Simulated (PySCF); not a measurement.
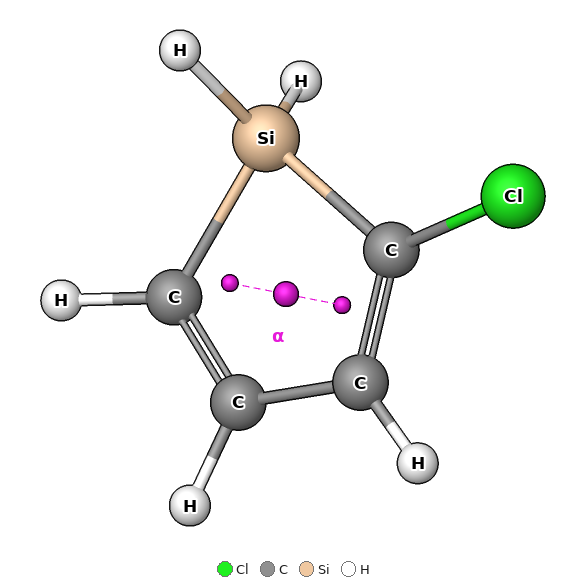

The small points mark where nucleus-independent chemical shifts (NICS) were computed: at the centre of each lettered ring and 1 Å above and below it. Geometry: a frame of a GFN2-xTB molecular-dynamics simulation, not a minimum. Level of theory: GIAO PBE0/pcSseg-1 NMR shielding, non-relativistic, gas phase (PySCF 2.14.0).

Give NICS(0), NICS(1) and the out-of-plane component NICS(1)zz for each ring (means of the two sides).

| ring | members | NICS(0) | NICS(1) | NICS(1)zz |
| --- | --- | --- | --- | --- |
| α | C4Si | 1.6 | −0.9 | 4.1 |

Values in ppm.

Question: What do the values say about the ring currents?

Answer: Ring α: weak, as in a non-aromatic ring. NICS is one index among several.

Cost: the PBE0/pcSseg-1 NMR shielding run behind this (11 atoms in its input) needed 19 s (wall time) on one thread of Arm Neoverse N1, with a peak memory of 0.71 GiB. The host was shared with other jobs.
